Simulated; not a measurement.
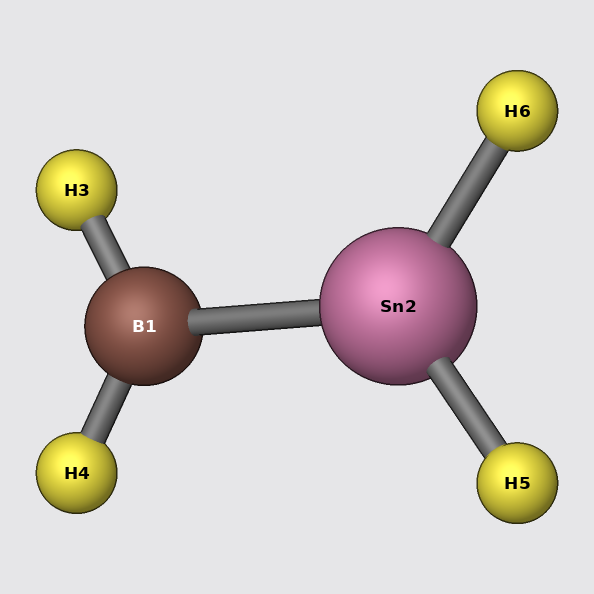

The questions are on Mulliken charges. The species is neutral and a spin doublet. The geometry was computed by an optimisation with PBE0-D4/def2-TZVP. No frequency run is at hand to confirm it as a minimum. Level of theory: UKS PBE0-D4/def2-TZVP, core potentials on Sn.

Q: Which atom carries the highest charge (most positive or least negative)?

A: Sn2 (0.24 e).

Q: And the lowest?

A: B1 (−0.25 e).

Give the Mulliken charges atom by atom.

| atom | value (e) |
| --- | --- |
| B1 | −0.25 |
| Sn2 | 0.24 |
| H3 | 0.04 |
| H4 | 0.04 |
| H5 | −0.03 |
| H6 | −0.03 |

Mulliken values depend strongly on the basis set and can even reverse the polarity of a bond.

Timing: a run of the PBE0-D4/def2-TZVP calculation behind this (6 atoms in its input) took 12 s of wall time on 2 threads of Intel Xeon Platinum 8175M. The host was shared, and the program was a development build.
